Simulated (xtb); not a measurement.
## Geometry relaxation, with input and output: CH$_{4}$ClSi (part 1 of 2)

System: CH$_{4}$ClSi, multiplicity 2, SMILES [SiH2]CCl.
Method: GFN2-xTB (xtb 6.7.1 later snapshot).

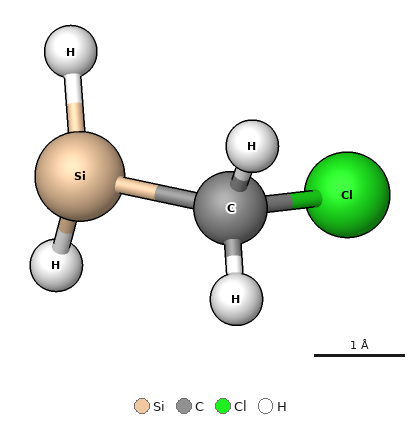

*The starting structure (ball-and-stick view, seen at a tilt).*

Input file (input.xyz):
```
7
start
Si    -0.54555000     0.18673000    -1.00600000
C      0.56164000    -0.08014000     0.52365000
Cl     0.74856000    -1.83744000     0.81580000
H      0.11369000    -0.27081000    -2.21763000
H     -1.87558000    -0.35388000    -0.75477000
H      1.56396000     0.32704000     0.40997000
H      0.12520000     0.33409000     1.43255000
```

Run as:
```bash
xtb --gfn2 -o tight -u 1 -- input.xyz > xtb.out 2> xtb.err
```

The program's output:
```
* xtb version 6.7.1
   ID    Z sym.   atoms
    1   14 Si     1
    2    6 C      2
    3   17 Cl     3
    4    1 H      4-7

           -------------------------------------------------
          |                Calculation Setup                |
           -------------------------------------------------

          program call               : xtb --gfn2 -o tight -u 1 -- input.xyz
          coordinate file            : input.xyz
          omp threads                :                     1

           -------------------------------------------------
          |                 G F N 2 - x T B                 |
           -------------------------------------------------

      * Hamiltonian:
        H0-scaling (s, p, d)           1.850000    2.230000    2.230000
        zeta-weighting                 0.500000
      * Dispersion:
        s8                             2.700000
        a1                             0.520000
        a2                             5.000000
        s9                             5.000000
      * Repulsion:
        kExp                           1.500000    1.000000
        rExp                           1.000000
      * Coulomb:
        alpha                          2.000000
        third order                    shell-resolved
        anisotropic                    true
        a3                             3.000000
        a5                             4.000000
        cn-shift                       1.200000
        cn-exp                         4.000000
        max-rad                        5.000000

          ...................................................
          :                      SETUP                      :
          :.................................................:
          :  # basis functions                  28          :
          :  # atomic orbitals                  26          :
          :  # shells                           12          :
          :  # electrons                        19          :
          :  max. iterations                   250          :
          :  Hamiltonian                  GFN2-xTB          :
          :  restarted?                      false          :
          :  GBSA solvation                  false          :
          :  PC potential                    false          :
          :  electronic temp.          300.0000000     K    :
          :  accuracy                    1.0000000          :
          :  -> integral cutoff          0.2500000E+02      :
          :  -> integral neglect         0.1000000E-07      :
          :  -> SCF convergence          0.1000000E-05 Eh   :
          :  -> wf. convergence          0.1000000E-03 e    :
          :  Broyden damping             0.4000000          :
          :  net charge                          0          :
          :  unpaired electrons                  1          :
          ...................................................

 iter      E             dE          RMSdq      gap      omega  full diag
   1    -10.4251400 -0.104251E+02  0.546E+00    2.87       0.0  T
   2    -10.4544611 -0.293211E-01  0.351E+00    2.80       1.0  T
   3    -10.4547795 -0.318341E-03  0.144E+00    2.85       1.0  T
   4    -10.4554804 -0.700972E-03  0.839E-01    2.85       1.0  T
   5    -10.4557949 -0.314482E-03  0.447E-01    2.87       1.0  T
   6    -10.4558193 -0.243628E-04  0.921E-02    2.88       1.0  T
   7    -10.4558273 -0.802783E-05  0.362E-02    2.88       1.0  T
   8    -10.4558289 -0.157003E-05  0.167E-02    2.88       2.3  T
   9    -10.4558295 -0.632605E-06  0.777E-03    2.88       4.9  T
  10    -10.4558296 -0.108677E-06  0.316E-03    2.88      12.0  T
  11    -10.4558296 -0.129470E-07  0.665E-04    2.88      56.8  T
  12    -10.4558296 -0.431593E-09  0.306E-04    2.88     123.6  T

   *** convergence criteria satisfied after 12 iterations ***

         #    Occupation            Energy/Eh            Energy/eV
      -------------------------------------------------------------
         1        2.0000           -1.0474551             -28.5027
       ...           ...                  ...                  ...
         4        2.0000           -0.5066177             -13.7858
         5        2.0000           -0.4924505             -13.4003
         6        2.0000           -0.4511119             -12.2754
         7        2.0000           -0.4390565             -11.9473
         8        2.0000           -0.4080787             -11.1044
         9        2.0000           -0.3969105             -10.8005
        10        1.0000           -0.2966183              -8.0714 (HOMO)
        11                         -0.1908075              -5.1921 (LUMO)
        12                         -0.1734437              -4.7196
        13                         -0.1533198              -4.1720
        14                         -0.1285632              -3.4984
        15                         -0.0858742              -2.3368
       ...                                ...                  ...
        26                          0.6790766              18.4786
      -------------------------------------------------------------
                  HL-Gap            0.1058108 Eh            2.8793 eV
             Fermi-level           -0.2952387 Eh           -8.0339 eV

 SCC (total)                   0 d,  0 h,  0 min,  0.003 sec
 SCC setup                      ...        0 min,  0.000 sec (  1.771%)
 Dispersion                     ...        0 min,  0.000 sec (  0.780%)
 classical contributions        ...        0 min,  0.000 sec (  0.751%)
 integral evaluation            ...        0 min,  0.000 sec ( 13.904%)
 iterations                     ...        0 min,  0.002 sec ( 59.205%)
 molecular gradient             ...        0 min,  0.001 sec ( 21.515%)
 printout                       ...        0 min,  0.000 sec (  1.763%)

         :::::::::::::::::::::::::::::::::::::::::::::::::::::
         ::                     SUMMARY                     ::
         :::::::::::::::::::::::::::::::::::::::::::::::::::::
         :: total energy             -10.387319688039 Eh    ::
         :: gradient norm              0.009512493595 Eh/a0 ::
         :: HOMO-LUMO gap              2.879258268282 eV    ::
         ::.................................................::
         :: SCC energy               -10.455828649878 Eh    ::
         :: -> isotropic ES            0.013886177091 Eh    ::
         :: -> anisotropic ES         -0.002535121643 Eh    ::
         :: -> anisotropic XC          0.003944683814 Eh    ::
         :: -> dispersion             -0.003958843016 Eh    ::
         :: repulsion energy           0.068508961839 Eh    ::
         :: add. restraining           0.000000000000 Eh    ::
         :: total charge               0.000000000000 e     ::
         :::::::::::::::::::::::::::::::::::::::::::::::::::::

      -----------------------------------------------------------
     |                   =====================                   |
     |                        A N C O P T                        |
     |                   =====================                   |
     |               Approximate Normal Coordinate               |
     |                Rational Function Optimizer                |
      -----------------------------------------------------------

          ...................................................
          :                      SETUP                      :
          :.................................................:
          :   optimization level             tight          :
          :   max. optcycles                   200          :
          :   ANC micro-cycles                  20          :
          :   degrees of freedom                15          :
          :.................................................:
          :   RF solver                   davidson          :
          :   write xtbopt.log                true          :
          :   linear?                        false          :
          :   energy convergence         0.1000000E-05 Eh   :
          :   grad. convergence          0.8000000E-03 Eh/α :
          :   maximum RF displ.          1.0000000          :
          :   Hlow (freq-cutoff)         0.1000000E-01      :
          :   Hmax (freq-cutoff)         5.0000000          :
          :   S6 in model hess.         20.0000000          :
          ...................................................

generating ANC from exact Hessian ...
Using Lindh-Hessian (1995)
 Shifting diagonal of input Hessian by    6.7685860048748523E-003
 Lowest  eigenvalues of input Hessian
    0.000000    0.000000    0.000000    0.000000    0.000000    0.000000
    0.010000    0.015330    0.018662    0.028761    0.039809    0.047611
    0.077141    0.092496    0.123508    0.291279    0.471832    0.639580
 Highest eigenvalues
    0.291279    0.471832    0.639580    0.887500    1.030093    1.048646

........................................................................
.............................. CYCLE    1 ..............................
........................................................................

 iter      E             dE          RMSdq      gap      omega  full diag
   1    -10.4558296 -0.104558E+02  0.206E-04    2.88       0.0  T
   2    -10.4558296 -0.499245E-10  0.179E-04    2.88     211.2  T
   3    -10.4558296 -0.567315E-10  0.138E-04    2.88     273.8  T
     SCC iter.                  ...        0 min,  0.001 sec
     gradient                   ...        0 min,  0.001 sec
 * total energy  :   -10.3873197 Eh     change       -0.2968665E-09 Eh
   gradient norm :     0.0095146 Eh/α   predicted     0.0000000E+00 (-100.00%)
   displ. norm   :     0.0686042 α      lambda       -0.1945695E-03
   maximum displ.:     0.0498530 α      in ANC's #2, #4, #3, ...

........................................................................
.............................. CYCLE    2 ..............................
........................................................................

 iter      E             dE          RMSdq      gap      omega  full diag
   1    -10.4563436 -0.104563E+02  0.194E-01    2.89       0.0  T
   2    -10.4563450 -0.135477E-05  0.133E-01    2.89       1.0  T
   3    -10.4563460 -0.994272E-06  0.201E-02    2.88       1.9  T
   4    -10.4563461 -0.124869E-06  0.989E-03    2.88       3.8  T
   5    -10.4563462 -0.103928E-06  0.660E-03    2.88       5.7  T
   6    -10.4563463 -0.618164E-07  0.447E-03    2.88       8.5  T
   7    -10.4563463 -0.663728E-07  0.297E-03    2.88      12.7  T
   8    -10.4563464 -0.220405E-07  0.974E-04    2.88      38.8  T
   9    -10.4563464 -0.689194E-09  0.170E-04    2.88     222.7  T
     SCC iter.                  ...        0 min,  0.001 sec
     gradient                   ...        0 min,  0.001 sec
 * total energy  :   -10.3874501 Eh     change       -0.1303636E-03 Eh
   gradient norm :     0.0062734 Eh/α   predicted    -0.9774279E-04 ( -25.02%)
   displ. norm   :     0.0671571 α      lambda       -0.1330854E-03
   maximum displ.:     0.0398935 α      in ANC's #2, #1, #5, ...

........................................................................
.............................. CYCLE    3 ..............................
........................................................................

 iter      E             dE          RMSdq      gap      omega  full diag
   1    -10.4569484 -0.104569E+02  0.154E-01    2.89       0.0  T
   2    -10.4569519 -0.353925E-05  0.119E-01    2.89       1.0  T
   3    -10.4569510  0.866283E-06  0.273E-02    2.89       1.4  T
   4    -10.4569534 -0.240077E-05  0.193E-02    2.89       2.0  T
   5    -10.4569538 -0.325308E-06  0.948E-03    2.89       4.0  T
   6    -10.4569539 -0.147215E-06  0.573E-03    2.89       6.6  T
   7    -10.4569540 -0.118300E-06  0.342E-03    2.89      11.1  T
   8    -10.4569541 -0.252367E-07  0.102E-03    2.89      37.0  T
   9    -10.4569541 -0.741419E-09  0.272E-04    2.89     138.9  T
  10    -10.4569541 -0.750795E-10  0.173E-04    2.89     218.2  T
     SCC iter.                  ...        0 min,  0.001 sec
     gradient                   ...        0 min,  0.001 sec
 * total energy  :   -10.3875187 Eh     change       -0.6868831E-04 Eh
   gradient norm :     0.0021507 Eh/α   predicted    -0.6684130E-04 (  -2.69%)
   displ. norm   :     0.0198453 α      lambda       -0.1786549E-04
   maximum displ.:     0.0118301 α      in ANC's #1, #2, #5, ...

........................................................................
.............................. CYCLE    4 ..............................
........................................................................

 iter      E             dE          RMSdq      gap      omega  full diag
   1    -10.4569260 -0.104569E+02  0.623E-02    2.88       0.0  T
   2    -10.4569263 -0.294552E-06  0.444E-02    2.88       1.0  T
   3    -10.4569261  0.170670E-06  0.960E-03    2.87       3.9  T
   4    -10.4569264 -0.286685E-06  0.481E-03    2.87       7.9  T
   5    -10.4569264 -0.145290E-07  0.183E-03    2.87      20.7  T
   6    -10.4569264 -0.365641E-08  0.121E-03    2.87      31.2  T
   7    -10.4569264 -0.398030E-08  0.763E-04    2.87      49.5  T
   8    -10.4569264 -0.196976E-08  0.386E-04    2.87      97.9  T
     SCC iter.                  ...        0 min,  0.001 sec
     gradient                   ...        0 min,  0.001 sec
 * total energy  :   -10.3875302 Eh     change       -0.1145578E-04 Eh
   gradient norm :     0.0009658 Eh/α   predicted    -0.8933808E-05 ( -22.01%)
   displ. norm   :     0.0218378 α      lambda       -0.5019451E-05
   maximum displ.:     0.0147731 α      in ANC's #1, #3, #4, ...

........................................................................
.............................. CYCLE    5 ..............................
........................................................................

 iter      E             dE          RMSdq      gap      omega  full diag
   1    -10.4569325 -0.104569E+02  0.405E-02    2.86       0.0  T
   2    -10.4569327 -0.269890E-06  0.269E-02    2.86       1.4  T
   3    -10.4569326  0.821183E-07  0.107E-02    2.86       3.5  T
   4    -10.4569328 -0.180390E-06  0.319E-03    2.86      11.8  T
   5    -10.4569328 -0.639785E-08  0.148E-03    2.86      25.5  T
   6    -10.4569328 -0.320587E-08  0.994E-04    2.86      38.0  T
   7    -10.4569328 -0.279290E-08  0.594E-04    2.86      63.6  T
     SCC iter.                  ...        0 min,  0.001 sec
     gradient                   ...        0 min,  0.001 sec
 * total energy  :   -10.3875332 Eh     change       -0.3039661E-05 Eh
   gradient norm :     0.0003550 Eh/α   predicted    -0.2511746E-05 ( -17.37%)
   displ. norm   :     0.0059026 α      lambda       -0.6384555E-06
   maximum displ.:     0.0034243 α      in ANC's #4, #1, #2, ...

........................................................................
.............................. CYCLE    6 ..............................
........................................................................
```

The xtb run behind this (7 atoms in its input) took 0.03 s (wall time) on one thread of Arm Neoverse V2. The host was shared, so the time is rough.
